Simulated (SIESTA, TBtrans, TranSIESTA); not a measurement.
# Green-function transport: 2 layers of CaO(001) between Pb(100) leads, part 3 of 3

How does 2 layers of CaO(001) between Pb(100) leads carry current as the voltage rises? The current runs along the third cell vector; the first and last atoms are layers of the leads.

SIESTA 5.4.2, TranSIESTA 5.4.2 and TBtrans 5.4.2; PBE, numerical atomic orbitals (DZP), PseudoDojo norm-conserving files converted to PSML; Green functions with half-infinite leads (the session's first sound run).

So far. Step 2 (One principal layer of the lead): SIESTA lists orbital radii in bohr. The longest on the lead's atoms, 7.64 bohr, is 4.04 Å, so two such orbitals overlap up to 8.09 Å; the nearest atoms of layers two apart are 12.82 Å apart. The projectors of the pseudopotentials let the Hamiltonian reach a little farther than the overlap. Step 3 (The junction at zero bias): The open region is not held to a fixed charge; it ends 0.0053 electron over neutrality, which is small.

## (4) Transmission at zero bias

This step: PBE, numerical atomic orbitals (DZP), PseudoDojo norm-conserving files converted to PSML; open system by non-equilibrium Green functions (TBtrans 5.4.2).

With the Hamiltonian fixed, the transmission follows on an energy grid along the real axis; no further self-consistency is needed.

File TBT.fdf:

```
TS.Voltage 0 eV
%block TBT.k
  14 0 0 0.0
  0 14 0 0.0
  0 0 1 0.0
%endblock TBT.k
%block TBT.Contour.line
  from -1.02 eV to 1.02 eV
  delta 0.04 eV
  method mid-rule
%endblock TBT.Contour.line
TBT.T.Bulk true
TBT.DOS.Gf true
TBT.T.Eig 0
TBT.Elecs.Eta 0.0001 eV
%include DEV.fdf
```

The run is started by

```console
$ OMP_NUM_THREADS=1 mpirun -n 4 tbtrans TBT.fdf > main.tbt0.out
```

Output:

```text
[set-up: chosen lines alone; mixer, timer, moment and ruler lines and repeats of a warning are left out throughout]
                           *  WELCOME TO TBtrans  *
reinit: Reading from file TBT.fdf
reinit: System Label: DEV
tbt: Number of transport k-points = 100
tbt: Electronic temperature (reference)             =  300.0000 K
tbt: No applied bias
tbt:           >> Electrodes <<
tbt: >> Left
tbt:   Chemical shift                               =    0.000000 eV
tbt:   Electronic temperature                       =  300.000000 K
tbt:   Electrode self-energy imaginary Eta          =  0.1000E-03 eV
tbt: >> Right
tbt:   Chemical shift                               =    0.000000 eV
tbt:   Electronic temperature                       =  300.000000 K
tbt:   Electrode self-energy imaginary Eta          =  0.1000E-03 eV
ts:              >> TBtrans contour <<
 Left principal cell is perfect!
 Right principal cell is perfect!
Region (8): [A]-device
  [ 5 -- 12 ]
  [ 1 -- 4 ]
  [ 13 -- 16 ]
  [ 8 -- 12 ]
Region (3): [TRI] device region
tbt: [memory] sum of electrode and sparse: 5.820 MB
tbt: Estimated file size of DEV.TBT.nc: 5.124 MB
[...]
Currents (ensure entire Fermi function window):
Left -> Right, V [V] / I [A]:  0.00000     V /  0.00000     A
Left -> Right, V [V] / P [W]:  0.00000     V /  0.00000     W
```

It took 39 s on 4 MPI ranks of Intel Xeon Platinum 8375C at 2.90GHz (Ice Lake), shared host; peak memory 0.2 GiB.

This step gave:

| Item | Value |
| --- | --- |
| transmission at the Fermi level | 0.09765 |
| open channels of the lead | 1.505 |
| conductance | 0.09670 G₀ |
| conductance per area | 5.92e13 S/m² |
| thermopower | 10.14 μV/K |

One spin. Table of transmission by energy, zero at the Fermi level:

| energy (eV) | transmission |
| --- | --- |
| -1.000 | 0.0926 |
| -0.880 | 0.103 |
| -0.840 | 0.0999 |
| -0.680 | 0.0861 |
| -0.520 | 0.0844 |
| -0.400 | 0.0974 |
| -0.240 | 0.105 |
| -0.200 | 0.120 |
| -0.120 | 0.120 |
| -0.080 | 0.105 |
| 0.000 | 0.0976 |
| 0.080 | 0.0844 |
| 0.200 | 0.101 |
| 0.240 | 0.0700 |
| 0.400 | 0.0645 |
| 0.520 | 0.0673 |
| 0.680 | 0.0580 |
| 0.800 | 0.0632 |
| 0.840 | 0.0551 |
| 1.000 | 0.0634 |

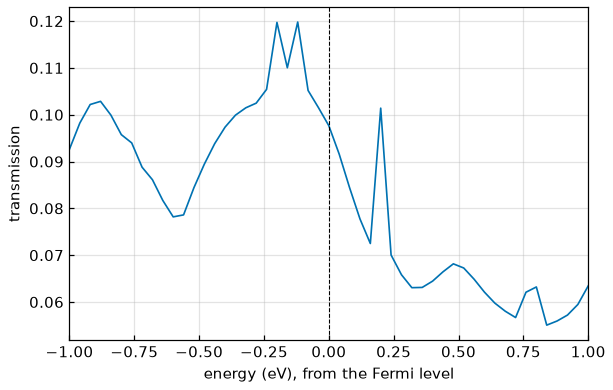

Transmission, plotted against energy.

At the mean Fermi level; k in fractions of b1, b2. Transmission by k, the first 40 of 100 rows:

```csv
k1,k2,weight,t
-0.4286,0,0.0102,0.001378
-0.3571,0,0.0102,0.02139
-0.2857,0,0.0102,0.05256
-0.2143,0,0.0102,0.0817
-0.1429,0,0.0102,0.3649
-0.07143,0,0.0102,0.5374
0,0,0.005102,0.5696
0.5,0,0.005102,6.84e-12
-0.4286,0.07143,0.0102,0.001357
-0.3571,0.07143,0.0102,0.0208
-0.2857,0.07143,0.0102,0.05149
-0.2143,0.07143,0.0102,0.07979
-0.1429,0.07143,0.0102,0.4004
-0.07143,0.07143,0.0102,0.5127
0,0.07143,0.0102,0.5374
0.07143,0.07143,0.0102,0.5127
0.1429,0.07143,0.0102,0.4004
0.2143,0.07143,0.0102,0.07979
0.2857,0.07143,0.0102,0.05149
0.3571,0.07143,0.0102,0.0208
0.4286,0.07143,0.0102,0.001357
0.5,0.07143,0.0102,5.78e-12
-0.4286,0.1429,0.0102,8.09e-4
-0.3571,0.1429,0.0102,0.0191
-0.2857,0.1429,0.0102,0.0581
-0.2143,0.1429,0.0102,0.113
-0.1429,0.1429,0.0102,0.4415
-0.07143,0.1429,0.0102,0.4004
0,0.1429,0.0102,0.3649
0.07143,0.1429,0.0102,0.4004
0.1429,0.1429,0.0102,0.4415
0.2143,0.1429,0.0102,0.113
0.2857,0.1429,0.0102,0.0581
0.3571,0.1429,0.0102,0.0191
0.4286,0.1429,0.0102,8.09e-4
0.5,0.1429,0.0102,4.23e-12
-0.4286,0.2143,0.0102,1.11e-11
-0.3571,0.2143,0.0102,0.01299
-0.2857,0.2143,0.0102,0.4577
-0.2143,0.2143,0.0102,0.01699
```

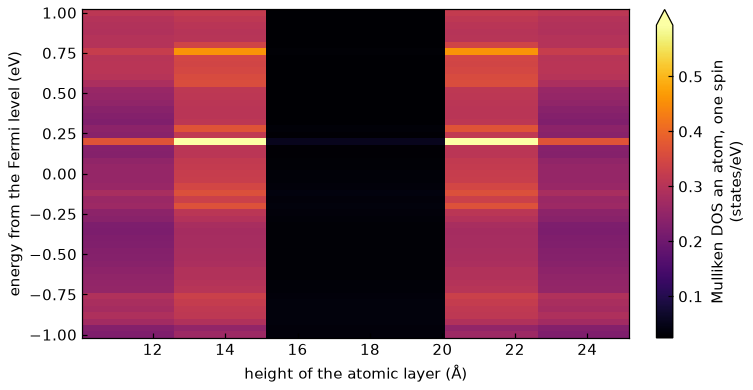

Mulliken DOS an atom, one spin over height of the atomic layer and energy from the Fermi level.

One spin. The open channels of the lead by energy, zero at the Fermi level:

```
energy (eV)  open channels of the lead
     -1.000                       1.18
     -0.880                       1.38
     -0.760                       1.34
     -0.640                       1.38
     -0.520                       1.46
     -0.400                       1.48
     -0.280                       1.52
     -0.160                       1.55
     -0.040                       1.50
      0.000                       1.50
      0.040                       1.50
      0.160                       1.50
      0.280                       1.50
      0.400                       1.58
      0.520                       1.64
      0.640                       1.76
      0.760                       1.76
      0.880                       1.74
      1.000                       1.78
```

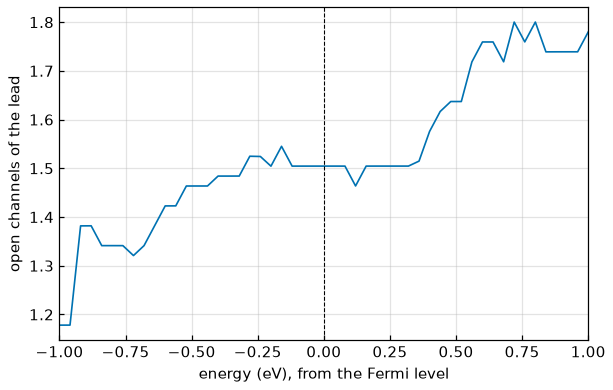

Open channels of the lead, plotted against energy.

One spin; device region. Table of density of states, device by energy, zero at the Fermi level; read off at these points:

```csv
energy (eV),"density of states, device (states/eV)"
-1.000,1.12
-0.840,1.33
-0.760,1.39
-0.680,1.22
-0.520,1.15
-0.400,1.12
-0.240,1.23
-0.120,1.45
-0.080,1.34
0.000,1.28
0.080,1.25
0.200,2.44
0.240,1.22
0.280,1.35
0.400,1.18
0.520,1.24
0.680,1.39
0.760,1.69
0.840,1.31
1.000,1.37
```

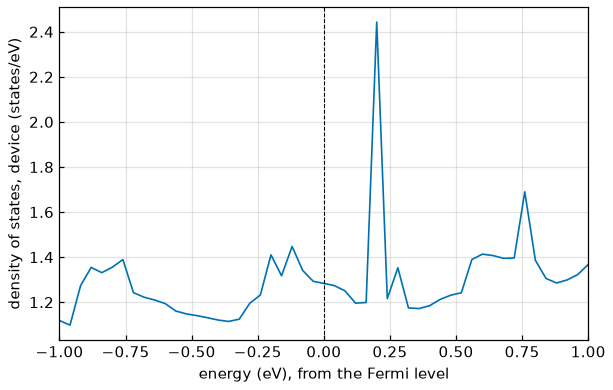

Density of states, device against energy.

The conductance is 0.0967 G0. The thermopower is positive, since T(E) falls through the Fermi level. By hand: With G0 = 2e²/h = 77.48 µS, G = 0.0967 × 77.48 µS = 7.49 µS, a resistance of 133 kΩ a cell. Mott's formula S = −(π²k²T/3e) d ln T/dE has the factor 7.33 µV/K × eV at 300 K; T(−0.05 eV) = 0.1024 and T(+0.05 eV) = 0.08978 give a slope of -1.32 per eV and S ≈ 9.65 µV/K, against 10.1 from the full integral. Per area that is a resistance of 0.0169 Ω µm², or 15.8 fΩ m² once the contact resistance of the lead's 1.504 channels (thermal mean) is taken off.

## (5) Self-consistent junction under bias

This step: PBE, numerical atomic orbitals (DZP), PseudoDojo norm-conserving files converted to PSML; open system by non-equilibrium Green functions (TranSIESTA 5.4.2).

The lower lead's level is set to -0.15 eV and the upper one's to +0.15 eV. The run starts from the density of the voltage before, since a large jump in bias often fails to converge.

File DEV.fdf:

```
SystemLabel DEV
NumberOfAtoms 16
NumberOfSpecies 3
%block ChemicalSpeciesLabel
  1 82 Pb
  2 8 O
  3 20 Ca
%endblock ChemicalSpeciesLabel
LatticeConstant 1.0 Ang
%block LatticeVectors
  3.556747 0.000000 0.000000
  0.000000 3.556747 0.000000
  0.000000 0.000000 35.215000
%endblock LatticeVectors
AtomicCoordinatesFormat Ang
%block AtomicCoordinatesAndAtomicSpecies
  0.000000 0.000000 1.257500 1
  1.778374 1.778374 3.772500 1
  0.000000 0.000000 6.287500 1
  1.778374 1.778374 8.802500 1
  0.000000 0.000000 11.317500 1
  1.778374 1.778374 13.832500 1
  1.778374 1.778374 16.432500 2
  0.000000 0.000000 16.432500 3
  0.000000 0.000000 18.782500 2
  1.778374 1.778374 18.782500 3
  0.000000 0.000000 21.382500 1
  1.778374 1.778374 23.897500 1
  0.000000 0.000000 26.412500 1
  1.778374 1.778374 28.927500 1
  0.000000 0.000000 31.442500 1
  1.778374 1.778374 33.957500 1
%endblock AtomicCoordinatesAndAtomicSpecies
XC.Functional GGA
XC.Authors PBE
PAO.BasisSize DZP
PAO.EnergyShift 0.01 Ry
PAO.SplitNorm 0.15
Mesh.Cutoff 300 Ry
ElectronicTemperature 300 K
Spin non-polarized
MaxSCFIterations 120
SCF.MustConverge true
SCF.DM.Tolerance 0.002
SCF.H.Tolerance 0.03 eV
TS.SCF.DM.Tolerance 0.0001
TS.SCF.H.Tolerance 3.675e-04 Ry
SCF.Mixer.Method Pulay
SCF.Mixer.Weight 0.05
SCF.Mixer.History 4
WriteMullikenPop 1
%block kgrid.MonkhorstPack
  8 0 0 0.0
  0 8 0 0.0
  0 0 2 0.0
%endblock kgrid.MonkhorstPack
%block TS.Elecs
  Left
  Right
%endblock TS.Elecs
%block TS.Elec.Left
  HS ELEC.TSHS
  DM-init bulk
  chemical-potential Left
  semi-inf-direction -A3
  electrode-position 1
  bulk true
  Eta 0.0001 eV
  Out-of-core true
  tbt.Out-of-core false
%endblock TS.Elec.Left
%block TS.Elec.Right
  HS ELEC.TSHS
  DM-init bulk
  chemical-potential Right
  semi-inf-direction +A3
  electrode-position end -1
  bulk true
  Eta 0.0001 eV
  Out-of-core true
  tbt.Out-of-core false
%endblock TS.Elec.Right
%block TS.ChemPots
  Left
  Right
%endblock TS.ChemPots
%block TS.ChemPot.Left
  mu V/2
  contour.eq
    begin
      C-Left
      T-Left
    end
%endblock TS.ChemPot.Left
%block TS.Contour.C-Left
  part circle
  from -70.0 eV + V/2 to -10 kT + V/2
  points 40
  method g-legendre
%endblock TS.Contour.C-Left
%block TS.Contour.T-Left
  part tail
  from prev to inf
  points 10
  method g-fermi
%endblock TS.Contour.T-Left
%block TS.ChemPot.Right
  mu -V/2
  contour.eq
    begin
      C-Right
      T-Right
    end
%endblock TS.ChemPot.Right
%block TS.Contour.C-Right
  part circle
  from -70.0 eV - V/2 to -10 kT - V/2
  points 40
  method g-legendre
%endblock TS.Contour.C-Right
%block TS.Contour.T-Right
  part tail
  from prev to inf
  points 10
  method g-fermi
%endblock TS.Contour.T-Right
TS.Elecs.Neglect.Principal true
TS.Contours.Eq.Pole 2.5 eV
%block TS.Contours.nEq
  neq
%endblock TS.Contours.nEq
%block TS.Contour.nEq.neq
  part line
  from -|V|/2 - 5 kT to |V|/2 + 5 kT
  delta 0.02 eV
  method mid-rule
%endblock TS.Contour.nEq.neq
Diag.ParallelOverK true
SaveElectrostaticPotential true
DM.UseSaveDM true
SolutionMethod transiesta
TS.Voltage -0.3 eV
TS.SCF.dQ.Converge false
TS.Contours.nEq.Eta 0.005 eV
```

The run is started by

```console
$ OMP_NUM_THREADS=1 mpirun -n 4 siesta DEV.fdf > main.scf-0.3.out
```

Output:

```text
[set-up: chosen lines alone; mixer, timer, moment and ruler lines and repeats of a warning are left out throughout]
                           *  WELCOME TO SIESTA  *
reinit: Reading from file DEV.fdf
reinit: System Label: DEV
Semicore shell(s) with 10 electrons included in the valence for Pb
Semicore shell(s) with  8 electrons included in the valence for Ca
# WARNING: This information might be incomplete!
siesta: System type = bulk
initatomlists: Number of atoms, orbitals, and projectors:     16   260   278
redata: Spin configuration                          = none
redata: Mesh Cutoff                                 =   300.0000 Ry
redata: Max. number of SCF Iter                     =      120
Total number of electrons:   200.000000
siesta: k-grid: Number of k-points = 77
Electrode: Left has very few k-points in the semi-infinite direction, at least 20 is recommended.
ts: Voltage                                         =   -0.3000 Volts
ts: Electronic temperature                          =  300.000000 K
ts: Solution method                                 =    BTD
ts:           >> Electrodes <<
ts: >> Left
ts:   Semi-infinite direction for electrode         = negative wrt. E3
ts:   Chemical shift                                =   -0.150000 eV
ts:   Electronic temperature                        =  300.000000 K
ts:   Bulk H, S in electrode region                 =    T
ts: >> Right
ts:   Semi-infinite direction for electrode         = positive wrt. E3
ts:   Chemical shift                                =    0.150000 eV
ts:   Electronic temperature                        =  300.000000 K
ts:   Bulk H, S in electrode region                 =    T
ts:            >> Residual contour <<
ts:    Number of poles                              =   16
ts:    Number of poles                              =   16
ts:          >> Equilibrium contour <<
ts:         >> non-Equilibrium contour <<
 Left principal cell is perfect!
 Right principal cell is perfect!
Attempting to read DM, EDM from TSDE file... Succeeded...
                     *  WELCOME TO TRANSIESTA  *
InitMesh: MESH = 40 x 40 x 384 = 614400
InitMesh: Mesh cutoff (required, used) =   300.000   328.631 Ry
[...]
transiesta: Charge distribution, target =    200.00000
Total charge                  [Q]  :    200.00502
Device                        [D]  :     87.24780
Left                          [E1] :    55.25091
Left                 / device [C1] :     0.75315
Right                         [E2] :    55.25091
Right                / device [C2] :     0.75315
Other                         [O]  :      0.74909
Excess charge                [dQ]  :  5.01982E-03
ts-q:         D        E1        C1        E2        C2         dQ
ts-q:    87.355    55.251    -0.056    55.251     1.026 -0.424E+00
[...]
iscf     Eharris(eV)        E_KS(eV)     FreeEng(eV)     dDmax    Ef(eV) dHmax(eV)
ts-scf:    1   -30233.302268   -30300.704261   -30300.704261  0.233301 -3.498649 47.749931
ts-q:   159.573    55.251     1.011    55.251  -138.589 -0.668E+02
ts-scf:    2   295012.512416    63567.859522    63567.859522113.500707 -3.498649**********
[... further lines left out ...]
ts-scf:  118    -6605.969260   -21002.057998   -21002.057998103.069399 -3.498649882.602535
ts-q:   100.947    55.251    -9.910    55.251    -7.614 -0.533E+01
ts-scf:  119   -32650.021861   -29657.375617   -29657.375617135.260850 -3.498649295.359868
ts-q:   109.610    55.251   -19.564    55.251   -10.584 -0.929E+01
ts-scf:  120   -29067.295204   -29688.837201   -29688.837201 47.839376 -3.498649218.266322
SCF_NOT_CONV: SCF did not converge in maximum number of steps (required).
[...]
Stopping Program from Node:    3
```

Wall time 20 min (4 MPI ranks); peak memory 1.1 GiB.

The run stopped without converging, so none of its numbers is a property of the system.

Under bias the cycle did not settle; smaller steps in voltage or gentler mixing are the usual cure. The sweep ends here.

## (6) Results

| Quantity | Value |
| --- | --- |
| conductance, first run | 0.0967 G₀ |

The zero-bias conductance is 0.0967 G0; for this first case no current-voltage curve was obtained, because fewer than two biased runs ended. The junction passes 6.4 % of what the lead's channels allow. The geometry stands as built, unrelaxed; at zero bias the first case bears forces up to 1.1 eV/Å on atoms away from the electrode layers. The transverse mesh and the energy step were not refined, so the conductance is not shown to be converged. TranSIESTA warns that the electrodes have fewer than the 20 k-points along the current that it recommends. The barrier is strained to the lead's lattice, with one termination and registry; semilocal functionals give it too small a gap. Spin-orbit coupling is left out.

[Logs are printed without paths, hosts, clocks, repeated set-up lines and the standing remarks that a program may print on its own settings, such as how far it seeks lower states.]

[Hosts, paths, dates, database ids (printed as entryN), source tags and the programs' standing remarks are cut or masked in the printed files.]

[The hand estimate by Mott's formula is printed only where it lies within 25 % of the full integral.]
